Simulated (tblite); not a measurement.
**C₃H₆F₄Si₂: frequency calculation**

- system: C₃H₆F₄Si₂
- method: GFN2-xTB harmonic vibrations, gas phase (tblite 0.8.0)

It belongs to a series of runs on one base structure; here: H on Si replaced by CF=CF2.

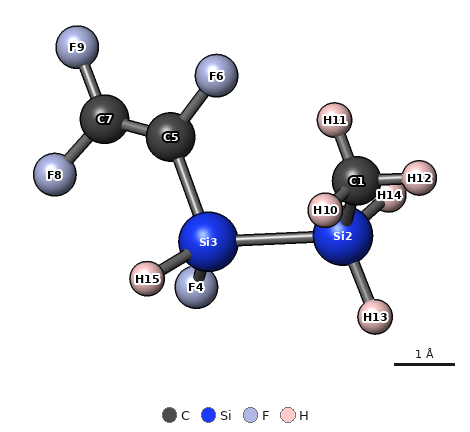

**Figure 1.** The input geometry (ball-and-stick view, seen at a tilt; atoms are numbered from 1 in the order of the input). Bond lengths as drawn: C–C 1.32 Å, C–F 1.33 to 1.36 Å, C–H 1.09 Å, C–Si 1.90 to 1.91 Å, F–Si 1.62 Å, H–Si 1.46 to 1.47 Å and Si–Si 2.31 Å.

**Input**
```
{"job": {"kind": "ir", "xc": "GFN2-xTB", "basis": "xTB"}, "charge": 0, "multiplicity": 1}
C     -2.386459    -0.763304     0.264976
Si    -1.604635     0.733369    -0.600543
Si     0.577175     0.981968     0.131128
F      1.258954     2.239442    -0.618950
C      1.615830    -0.491345    -0.494071
F      0.930194    -1.589365    -0.897972
C      2.934951    -0.526478    -0.584618
F      3.698727     0.485382    -0.196547
F      3.689029    -1.518001    -1.044432
H     -2.383661    -0.649759     1.346021
H     -1.854034    -1.680604     0.028380
H     -3.418618    -0.894948    -0.045607
H     -2.374427     1.943376    -0.271965
H     -1.678442     0.546207    -2.058569
H      0.991003     1.192048     1.515201
```

The first line tells a small driver script what to run in tblite; the rest is the geometry in Å.

Machine: 1 CPU thread, shared host.

Run as:
```bash
OMP_NUM_THREADS=1 python <driver script> task.json out
```

**Output**
```
mode    cm-1     km/mol
  1       9.3      0.31
  2      29.9      0.12
  3      63.0      0.21
  4      97.5      1.52
  5     104.7      2.89
  6     143.0      6.19
  7     153.7      4.25
  8     160.9      4.74
  9     203.7     16.14
 10     256.5      6.30
 11     347.7      2.17
 12     367.2     82.02
 13     423.6      7.27
 14     446.9      2.83
 15     474.1      3.79
 16     499.3     19.53
 17     552.4      7.13
 18     620.7    508.29
 19     629.4     23.44
 20     663.5    111.44
 21     676.8     32.71
 22     753.9     50.66
 23     785.3    110.32
 24     807.6    256.63
 25     821.5     70.43
 26     836.3    185.15
 27    1004.6     87.99
 28    1146.8    139.40
 29    1187.0    234.09
 30    1371.4     10.29
 31    1477.5      0.30
 32    1483.6      1.47
 33    1729.8    346.61
 34    2189.4    308.95
 35    2200.0    209.83
 36    2279.4    290.78
 37    3029.6     21.07
 38    3036.5     15.49
 39    3044.9     14.27
```

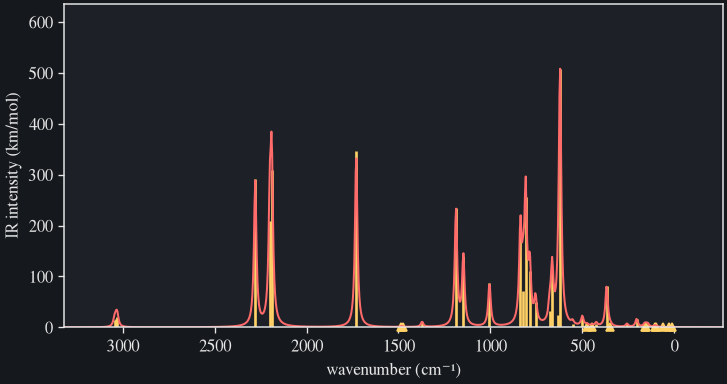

**Figure 2.** Harmonic infrared spectrum, unscaled: sticks (degenerate modes added up, dark ones marked on the axis) with a Lorentzian envelope of 16 cm⁻¹ full width, scaled to the tallest stick. 39 modes from 9 to 3045 cm⁻¹, none imaginary. The strongest line is at 621 cm⁻¹ (508 km/mol).

**Summary**

| quantity | value |
| --- | --- |
| outcome | converged |
| total energy | −867.7140 eV |
| zero-point energy | 51.6200 kcal/mol |
| wall time | 1 s |
| peak memory | 0.18 GiB |

Hardware used: one thread of Arm Neoverse N1. The machine was shared with other jobs.
